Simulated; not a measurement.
# Cl on Rh(111): change of the work function

Wanted: Δφ(θ) for Cl/Rh(111), starting from the fcc site.

Main program and level: unnamed code; plane-wave DFT, PBE, built-in PAW.

## (1) Set-up

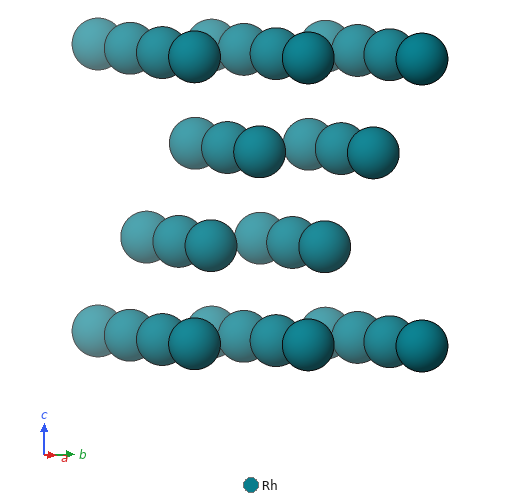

The cell as given, from the side, with the c axis up (rhodium blue). 3×2×1 cells are drawn. Some periodic images of atoms are drawn too.

The cell holds 4 atoms: 4 Rh. Its edges and angles: a = 2.687 Å, b = 2.687 Å, c = 24.582 Å, α = 90.0°, β = 90.0°, γ = 60.0°. Vacuum lies along c.

## (2) The clean slab

The bare slab comes first, as the zero from which every change is counted. The two lowest layers are held at bulk places and the upper ones relax. The dipole correction removes the false field that a one-sided slab makes across the periodic vacuum, so each face gets a flat vacuum level of its own.

input.yaml

```yaml
crystal:
  lattice:
    - [2.6870057685, 0.0, 0.0]
    - [1.3435028843, 2.3270152556, 0.0]
    - [0.0, 0.0, 24.5817930688]
  atoms:
    - { symbol: Rh, position: [0.0, 0.0, 0.3661246344] }
    - { symbol: Rh, position: [0.3333333333, 0.3333333333, 0.4553748781] }
    - { symbol: Rh, position: [0.6666666667, 0.6666666667, 0.5446251219] }
    - { symbol: Rh, position: [0.0, 0.0, 0.6338753656] }
kpoints:
  mp_grid: { grid: [12, 12, 1] }
hamiltonian:
  xc: pbe
scf:
  occupations: { method: fermi_dirac, width: 0.1 }
  convergence: { dr2_threshold: 1.0e-08 }
efield:
  axis: 3
  dipole_correction: true
  ramp_position: 0.97
  ramp_width: 0.06
relax:
  f_tol: 0.02
  max_steps: 60
  constraints: [{ sites: [0, 1] }]
output:
  write_potential: true
  write_density: true
  volumetric_format: npy
```

Started as:

```sh
dft run input.yaml --threads 4 --pin off --max-ram 16384MiB --backend cpu --events-out ev --progress --plain --runs-dir out
```

Numbers of over 12 decimals in the logs are rounded to 6 here.

Output:

```text
Engine: dft, aarch64-unknown-linux-gnu
Pseudopotentials: kind: paw
Pseudopotential: Rh, paw, valence charge 17, recommended cutoff 420 eV (normal), Rh.paw
Functional definition: PBE
  parameter kappa = 0.804
  parameter beta = 0.066725
  exchange = pbe_x(kappa = kappa, mu = beta*pi^2/3)
  correlation = pbe_c(beta = beta)
Crystal: 4 atoms, lattice volume = 153.703 Å³
Basis set: ecut = 420 eV, 3065 PW (Γ), exchange–correlation on 36×36×360 points (8 copies of the dense FFT grid, shifted against one another)
Bands: 41, of which v1, the nominal top of the filled ones, is band 34 counted from 1 (33 counted from 0)
Symmetry: 6 space group operations
k-points: 19 of 144 (time reversal used)
Non-local potential: Rh, projectors of the file, l = 0: 3, l = 1: 2, l = 2: 2, l = 3: 1
PAW form: soft (Blöchl's): semilocal exchange-correlation on the pseudo side does not see the compensation charge
PAW one-centre angular grid: Rh, 590 points (default); XC on 64 Gauss nodes
Initial density: superposition of atomic densities (neutral atoms: chi_scale 0, normalization atom), corrected by the library's trained network
Initial wavefunctions: pseudopotential atomic-orbital guess
Functional: x = pbe(κ = 0.804, μ = 0.219515), c = pbe(β = 0.066725)
SCF iter   1: F=—  HF=-25610.048058 eV  |F-HF|=—  |Δ(HF+E_count)|=         —  Δρ=3.00e-3  dr2=7.23e-3  ethr=1.77e-3  p=-0.000 e·Å  D=-1.92e-14 V/Å  ΔV_dip=0.00 eV  dr2_dipole=1.99e-7  V_vac-E_F(+/−)=4.98/4.98 eV  ⟨swp⟩=8.3  Hψ=3723  notcnv=0  defer=3
efield: sawtooth ramp at fractional position 0.9700 (set: `efield.ramp_position`, or a place that a band, a saddle search or an elastic batch's reference lends), width 0.0600; the density the first Hamiltonian is built on has a dipole p = -0.000 e·Å; the dipole correction subtracts the counter field D = -1.92e-14 V/Å, which shifts the + side's vacuum level by +0.00 eV against the − side's; the planar-averaged density in the ramp window peaks in size at 3.7e-6 e/Å³
preconditioner: auto → LDOS  [metal: Δε(μ)=0.005 eV  Ē_g=5.586 eV  σ=0.100 eV  W_gap=0.01  n_scr=18 (ndim 8)  ℏωp=18.0 eV  f_vac=0.588  D(μ)=6.30/eV (n_scr^D=38)  β→1.0]
SCF iter   2: F=—  HF=-25610.050254 eV  |F-HF|=—  |Δ(HF+E_count)|=   2.20e-3  Δρ=1.42e-3  dr2=2.83e-3  ethr=1.06e-5  p=0.000 e·Å  D=2.16e-5 V/Å  ΔV_dip=-0.00 eV  dr2_dipole=2.86e-7  V_vac-E_F(+/−)=5.18/5.18 eV  ⟨swp⟩=3.2  Hψ=1977  notcnv=0  defer=5
SCF iter   3: F=—  HF=-25610.049790 eV  |F-HF|=—  |Δ(HF+E_count)|=   4.64e-4  Δρ=6.39e-4  dr2=1.01e-3  ethr=4.16e-6  p=0.000 e·Å  D=7.90e-6 V/Å  ΔV_dip=-0.00 eV  dr2_dipole=2.55e-8  V_vac-E_F(+/−)=5.16/5.16 eV  ⟨swp⟩=3.1  Hψ=1661  notcnv=0  defer=5
SCF iter   4: F=—  HF=-25610.049605 eV  |F-HF|=—  |Δ(HF+E_count)|=   1.86e-4  Δρ=2.42e-4  dr2=8.22e-5  ethr=1.49e-6  p=0.000 e·Å  D=4.72e-6 V/Å  ΔV_dip=-0.00 eV  dr2_dipole=6.19e-10  V_vac-E_F(+/−)=5.17/5.17 eV  ⟨swp⟩=2.0  Hψ=1119  notcnv=0  defer=5
SCF iter   5: F=—  HF=-25610.049588 eV  |F-HF|=—  |Δ(HF+E_count)|=   1.66e-5  Δρ=6.96e-5  dr2=8.04e-6  ethr=1.21e-7  p=0.000 e·Å  D=3.23e-6 V/Å  ΔV_dip=-0.00 eV  dr2_dipole=2.66e-10  V_vac-E_F(+/−)=5.17/5.17 eV  ⟨swp⟩=2.6  Hψ=1459  notcnv=0  defer=5
SCF iter   6: F=—  HF=-25610.049590 eV  |F-HF|=—  |Δ(HF+E_count)|=   1.95e-6  Δρ=1.34e-5  dr2=5.19e-7  ethr=1.18e-8  p=0.000 e·Å  D=1.22e-6 V/Å  ΔV_dip=-0.00 eV  dr2_dipole=2.61e-11  V_vac-E_F(+/−)=5.17/5.17 eV  ⟨swp⟩=2.1  Hψ=1255  notcnv=0  defer=5
SCF iter   7: F=—  HF=-25610.049590 eV  |F-HF|=—  |Δ(HF+E_count)|=   2.80e-7  Δρ=5.14e-6  dr2=1.23e-7  ethr=7.64e-10  p=0.000 e·Å  D=5.89e-7 V/Å  ΔV_dip=-0.00 eV  dr2_dipole=2.89e-12  V_vac-E_F(+/−)=5.17/5.17 eV  ⟨swp⟩=3.3  Hψ=1694  notcnv=0  defer=5
SCF iter   8: F=—  HF=-25610.049590 eV  |F-HF|=—  |Δ(HF+E_count)|=   5.14e-8  Δρ=1.83e-6  dr2=1.41e-8  ethr=1.81e-10  p=0.000 e·Å  D=2.17e-7 V/Å  ΔV_dip=-0.00 eV  dr2_dipole=1.38e-12  V_vac-E_F(+/−)=5.17/5.17 eV  ⟨swp⟩=2.1  Hψ=974  notcnv=0  defer=5
SCF iter   9: F=-25610.049590 eV  HF=-25610.049590 eV  |F-HF|=2.91e-9  |Δ(HF+E_count)|=   5.38e-9  Δρ=5.54e-7  dr2=7.75e-10  ethr=1.47e-11  p=0.000 e·Å  D=8.69e-8 V/Å  ΔV_dip=-0.00 eV  dr2_dipole=6.41e-13  V_vac-E_F(+/−)=5.17/5.17 eV  ⟨swp⟩=9.8  Hψ=5474  notcnv=0
SCF 1 converged in 9 iterations: F = -25610.049590 eV  dr2 = 7.75e-10
  greatest PAW one-centre occupation: 1.000 electrons in one spin orbital (limit 2), on the Rh atom at site 2 (counted from 0), in its partial waves of l = 0
relax step   1: F+E_penalty+E_count = -25610.04959025 eV  Δ(F+E_penalty+E_count) = +0.000e0 eV  max|allowed force component| = 3.499e-2 eV/Å  Δτ_max = 0.0000 Å  (9 SCF iters, accepted)
Initial density: handed on by an earlier stage of this run
Initial wavefunctions: those handed on with the density
iter 1 solved again at ethr=2.02e-5 eV; its pass at ethr=3.10e-3 eV (dr2=1.37e-2 eV) is discarded
SCF iter   1: F=—  HF=-25610.049961 eV  |F-HF|=—  |Δ(HF+E_count)|=         —  Δρ=1.41e-3  dr2=1.32e-2  ethr=2.02e-5  p=-0.000 e·Å  D=-1.61e-8 V/Å  ΔV_dip=0.00 eV  dr2_dipole=4.55e-3  V_vac-E_F(+/−)=5.17/5.17 eV  ⟨swp⟩=1.3  Hψ=2099  notcnv=0  defer=5
efield: sawtooth ramp at fractional position 0.9700 (set: `efield.ramp_position`, or a place that a band, a saddle search or an elastic batch's reference lends), width 0.0600; the density the first Hamiltonian is built on has a dipole p = -0.000 e·Å; the dipole correction subtracts the counter field D = -1.61e-8 V/Å, which shifts the + side's vacuum level by +0.00 eV against the − side's; the planar-averaged density in the ramp window peaks in size at 1.1e-6 e/Å³
preconditioner: auto → LDOS  [metal: Δε(μ)=0.011 eV  Ē_g=5.583 eV  σ=0.100 eV  W_gap=0.03  n_scr=18 (ndim 8)  ℏωp=18.0 eV  f_vac=0.589  D(μ)=6.28/eV (n_scr^D=38)  β→1.0]
SCF iter   2: F=—  HF=-25610.049815 eV  |F-HF|=—  |Δ(HF+E_count)|=   1.46e-4  Δρ=5.73e-4  dr2=4.48e-4  ethr=1.95e-5  p=-0.000 e·Å  D=-7.30e-5 V/Å  ΔV_dip=0.00 eV  dr2_dipole=6.03e-5  V_vac-E_F(+/−)=5.17/5.17 eV  ⟨swp⟩=1.3  Hψ=785  notcnv=0  defer=5
SCF iter   3: F=—  HF=-25610.049725 eV  |F-HF|=—  |Δ(HF+E_count)|=   8.93e-5  Δρ=3.44e-4  dr2=2.78e-4  ethr=6.58e-7  p=0.000 e·Å  D=3.36e-4 V/Å  ΔV_dip=-0.01 eV  dr2_dipole=5.68e-5  V_vac-E_F(+/−)=5.16/5.17 eV  ⟨swp⟩=3.8  Hψ=1937  notcnv=0  defer=5
SCF iter   4: F=—  HF=-25610.049687 eV  |F-HF|=—  |Δ(HF+E_count)|=   3.86e-5  Δρ=4.06e-5  dr2=4.97e-6  ethr=4.09e-7  p=0.000 e·Å  D=1.14e-4 V/Å  ΔV_dip=-0.00 eV  dr2_dipole=1.05e-8  V_vac-E_F(+/−)=5.17/5.17 eV  ⟨swp⟩=2.0  Hψ=1120  notcnv=0  defer=5
SCF iter   5: F=—  HF=-25610.049673 eV  |F-HF|=—  |Δ(HF+E_count)|=   1.33e-5  Δρ=1.60e-5  dr2=7.23e-7  ethr=7.30e-9  p=0.000 e·Å  D=1.16e-4 V/Å  ΔV_dip=-0.00 eV  dr2_dipole=1.37e-8  V_vac-E_F(+/−)=5.17/5.17 eV  ⟨swp⟩=3.6  Hψ=1778  notcnv=0  defer=5
SCF iter   6: F=—  HF=-25610.049674 eV  |F-HF|=—  |Δ(HF+E_count)|=   4.90e-7  Δρ=5.87e-6  dr2=1.11e-7  ethr=1.06e-9  p=0.000 e·Å  D=1.19e-4 V/Å  ΔV_dip=-0.00 eV  dr2_dipole=8.58e-9  V_vac-E_F(+/−)=5.17/5.17 eV  ⟨swp⟩=2.1  Hψ=1045  notcnv=0  defer=5
SCF iter   7: F=-25610.049674 eV  HF=-25610.049674 eV  |F-HF|=3.73e-8  |Δ(HF+E_count)|=   1.27e-7  Δρ=1.67e-6  dr2=5.85e-9  ethr=1.47e-11  p=0.000 e·Å  D=1.18e-4 V/Å  ΔV_dip=-0.00 eV  dr2_dipole=1.68e-11  V_vac-E_F(+/−)=5.17/5.17 eV  ⟨swp⟩=8.8  Hψ=6148  notcnv=0
SCF 2 converged in 7 iterations: F = -25610.049674 eV  dr2 = 5.85e-9
relax step   2: F+E_penalty+E_count = -25610.04967410 eV  Δ(F+E_penalty+E_count) = -8.384e-5 eV  max|allowed force component| = 2.244e-2 eV/Å  Δτ_max = 0.0127 Å  (7 SCF iters, accepted)
SCF iter   1: F=—  HF=-25610.049756 eV  |F-HF|=—  |Δ(HF+E_count)|=         —  Δρ=5.17e-4  dr2=1.81e-3  ethr=2.64e-5  p=0.000 e·Å  D=1.18e-4 V/Å  ΔV_dip=-0.00 eV  dr2_dipole=6.21e-4  V_vac-E_F(+/−)=5.17/5.17 eV  ⟨swp⟩=2.1  Hψ=1238  notcnv=0  defer=5
efield: sawtooth ramp at fractional position 0.9700 (set: `efield.ramp_position`, or a place that a band, a saddle search or an elastic batch's reference lends), width 0.0600; the density the first Hamiltonian is built on has a dipole p = 0.000 e·Å; the dipole correction subtracts the counter field D = 1.18e-4 V/Å, which shifts the + side's vacuum level by -0.00 eV against the − side's; the planar-averaged density in the ramp window peaks in size at 9.0e-7 e/Å³
preconditioner: auto → LDOS  [metal: Δε(μ)=0.011 eV  Ē_g=5.578 eV  σ=0.100 eV  W_gap=0.03  n_scr=18 (ndim 8)  ℏωp=18.0 eV  f_vac=0.589  D(μ)=6.28/eV (n_scr^D=38)  β→1.0]
SCF iter   2: F=—  HF=-25610.049734 eV  |F-HF|=—  |Δ(HF+E_count)|=   2.17e-5  Δρ=1.96e-4  dr2=5.12e-5  ethr=2.66e-6  p=0.000 e·Å  D=1.57e-4 V/Å  ΔV_dip=-0.00 eV  dr2_dipole=7.87e-6  V_vac-E_F(+/−)=5.17/5.17 eV  ⟨swp⟩=1.2  Hψ=936  notcnv=0  defer=5
SCF iter   3: F=—  HF=-25610.049720 eV  |F-HF|=—  |Δ(HF+E_count)|=   1.40e-5  Δρ=1.13e-4  dr2=3.33e-5  ethr=7.53e-8  p=0.000 e·Å  D=2.76e-6 V/Å  ΔV_dip=-0.00 eV  dr2_dipole=7.51e-6  V_vac-E_F(+/−)=5.17/5.17 eV  ⟨swp⟩=3.4  Hψ=1737  notcnv=0  defer=5
SCF iter   4: F=—  HF=-25610.049715 eV  |F-HF|=—  |Δ(HF+E_count)|=   5.03e-6  Δρ=1.39e-5  dr2=6.46e-7  ethr=4.89e-8  p=0.000 e·Å  D=7.60e-5 V/Å  ΔV_dip=-0.00 eV  dr2_dipole=1.23e-8  V_vac-E_F(+/−)=5.17/5.17 eV  ⟨swp⟩=2.0  Hψ=1111  notcnv=0  defer=5
SCF iter   5: F=—  HF=-25610.049722 eV  |F-HF|=—  |Δ(HF+E_count)|=   6.07e-6  Δρ=5.64e-6  dr2=9.33e-8  ethr=9.49e-10  p=0.000 e·Å  D=7.49e-5 V/Å  ΔV_dip=-0.00 eV  dr2_dipole=4.00e-9  V_vac-E_F(+/−)=5.17/5.17 eV  ⟨swp⟩=3.6  Hψ=1645  notcnv=0  defer=5
SCF iter   6: F=—  HF=-25610.049722 eV  |F-HF|=—  |Δ(HF+E_count)|=   1.30e-7  Δρ=1.94e-6  dr2=1.15e-8  ethr=1.37e-10  p=0.000 e·Å  D=7.30e-5 V/Å  ΔV_dip=-0.00 eV  dr2_dipole=7.49e-10  V_vac-E_F(+/−)=5.17/5.17 eV  ⟨swp⟩=2.1  Hψ=1084  notcnv=0  defer=5
SCF iter   7: F=-25610.049722 eV  HF=-25610.049722 eV  |F-HF|=9.62e-9  |Δ(HF+E_count)|=   1.96e-8  Δρ=6.17e-7  dr2=1.04e-9  ethr=1.47e-11  p=0.000 e·Å  D=7.30e-5 V/Å  ΔV_dip=-0.00 eV  dr2_dipole=1.33e-14  V_vac-E_F(+/−)=5.17/5.17 eV  ⟨swp⟩=9.7  Hψ=5421  notcnv=0
SCF 3 converged in 7 iterations: F = -25610.049722 eV  dr2 = 1.04e-9
relax step   3: F+E_penalty+E_count = -25610.04972167 eV  Δ(F+E_penalty+E_count) = -4.757e-5 eV  max|allowed force component| = 3.972e-4 eV/Å  Δτ_max = 0.0047 Å  (7 SCF iters, accepted)
NSCF: frozen V_eff on 19 k-points
the band table was solved once a step of the walk had ended and its energy, with any forces and stress, was formed, with the checks that follow a solve (3905 applications of the Hamiltonian). They found nothing against the state; the energy, forces and stress were not computed again (output.eigenvalues in the input reference)
WARN: The output density's exchange-correlation potential varies sharply where the density is thin. Do not read a vacuum level from v_tot or v_xc, or from such a field of the output density. On a cell that repeats whose density bears no net charge and no dipole along the vacuum's axis use v_es (v_loc + v_h of the components); under efield.dipole_correction with no amplitude use v_es + v_field, which holds any externa [...]
SCF converged after 7 iterations
Free energy (F): -25610.049722 eV
Harris-Foulkes:  -25610.049722 eV  (|F-HF|=9.62e-9)
Internal energy: -25609.837670 eV  (E = F + TS)
E sigma→0 (E₀):  -25609.943696 eV
Entropy (-TS):   -0.212052 eV (-53.013 meV/atom)
Fermi energy:    4.706112 eV
Dipole field:    D = 0.000073 V/Å  (p = 0.000062 e·Å, saw-weighted, corrected)
Work function:   Φ+ = 5.1674 eV   Φ− = 5.1692 eV
Levels:          The Fermi level and band energies are counted from a zero that moves with the ramp; work functions are not
--- Per-component energies (eV) ---
  E_band       = -1526.571696
  E_kinetic    = 2290.090189
  E_local      = -122491.004387  (includes V_loc(G=0)·N_el)
  E_nonlocal   = 1421.302651
  E_hartree    = 59724.728222
  E_xc         = -884.908045
  E_vxc        = -1110.509521  (∫ρ·V_xc dr)
  E_paw        = -14348.611591  (= ΣΔE_a)
  E_vpaw       = -1085.912724  (= ΣTr[D̂ρ^β])
  E_aug_tail   = 0.003404  (compensation charges beyond the density's cutoff)
  E_efield     = 0.000000  (sawtooth field / dipole correction)
  E_vefield    = 0.000015  (∫n·V_field dr)
  E_ewald      = 48678.561888
  E_smearing   = -0.212052  (= −TS)
  E_closure    = 0.000000  (closes the sum)
  Σ components = -25610.049722   (vs F -25610.049722, Δ=0.00e0)
--- Forces (eV/Å), atoms counted from 1 ---
  atom   1  Rh    -0.00000000     0.00000000     0.03097942
  atom   2  Rh     0.00000000    -0.00000000    -0.03084747
  atom   3  Rh    -0.00000000     0.00000000    -0.00039715
  atom   4  Rh     0.00000000    -0.00000000     0.00027270
  max |Σ_I F_I| component: 7.50e-6 eV/Å
--- Band table (eV; the first three rows and the last of 19) ---
  k-point 0: bands = [... 30 lower, 2.7526, 3.6994, 3.6994, 3.9980, 3.9980, 4.7099, 4.7099, 4.8205, ... 3 higher]
  k-point 1: bands = [... 30 lower, 2.5536, 3.5756, 3.5774, 3.8488, 4.0260, 4.1381, 4.5315, 4.7073, ... 3 higher]
  k-point 2: bands = [... 30 lower, 2.9651, 3.0842, 3.3252, 3.5013, 3.8110, 4.0323, 4.6964, 5.0882, ... 3 higher]
  k-point 18: bands = [... 30 lower, 3.6443, 3.6486, 4.5244, 4.8653, 4.9521, 4.9529, 11.6585, 11.8523, ... 3 higher]
--- Relaxed structure (3 steps of the walk, 3 accepted, 0 SCFs on fresh bases) ---
  F+E_penalty+E_count = -25610.04972167 eV   max|allowed force component| = 3.972e-4 eV/Å
  atoms:
    - { symbol: Rh, position: [0.0, 0.0, 0.3661246344] }
    - { symbol: Rh, position: [0.333333, 0.333333, 0.455375] }
    - { symbol: Rh, position: [0.666667, 0.666667, 0.544472] }
    - { symbol: Rh, position: [0, 0, 0.633551] }
```

The job ended after 7.2 s (4 threads of Arm Neoverse V2, shared host; peak memory 0.46 GiB; 27 s of CPU time).

The steps of the relaxation:

```
step  energy less that of the first step (eV)  largest force component (eV/Å)
   1                                   0.0000                          0.0350
   2                                  -0.0001                          0.0224
   3                                  -0.0001                          0.0004
```

Forces are held to the 6 operations that the run works with; a distortion that breaks them can't arise in this run.

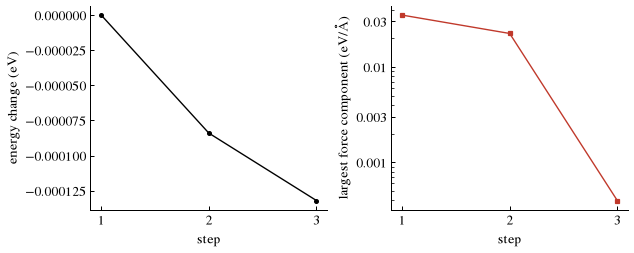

Energy and largest force along the relaxation.

Final coordinates:

```xyz
4
Lattice="2.6870 0.0000 0.0000 1.3435 2.3270 0.0000 0.0000 0.0000 24.5818" Properties=species:S:1:pos:R:3
Rh    0.0000    0.0000    9.0000
Rh    1.3435    0.7757   11.1939
Rh    2.6870    1.5513   13.3841
Rh    0.0000    0.0000   15.5738
```

Numbers from this step:

```yaml
energy_at_zero_smearing: -25609.9437 eV
work_function_upper_face: 5.167 eV
dipole_along_the_normal: 6.18e-5 e·Å
```

Running mean over 2.194 Å of the planar mean; the ramp of the sawtooth is left out. The electron's electrostatic potential energy less the Fermi level by z:

```csv
z (Å),electron's electrostatic potential energy less the Fermi level (eV)
4,5.17
5,5.16
6,5.10
7,4.16
8,-5.57
9,-12.7
10,-13.1
11,-13.2
12,-13.3
13,-13.3
14,-13.2
15,-13.0
16,-11.5
17,0.143
18,4.85
19,5.14
20,5.17
21,5.17
```

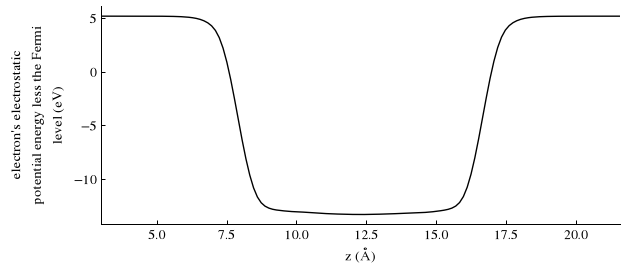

Electron's electrostatic potential energy less the Fermi level against z.

The relaxation took 3 steps and lowered the energy by 1.3e-4 eV; the largest force on the free atoms ends at 4.0e-4 eV/Å.

The work function of the upper face is 5.17 eV.

(Part 1 of 4 ends here.)

[Logs are printed without paths, hosts, clocks, repeated set-up lines and the standing remarks that a program may print on its own settings, such as how far it seeks lower states.]

[Hosts, paths, dates, database ids (printed as entryN), source tags and the programs' standing remarks are cut or masked in the printed files.]

[Maps of the electrostatic potential energy from the program leave out the sawtooth potential of an applied field or a dipole correction, so their vacuum need not be flat; planar profiles and work functions include it.]
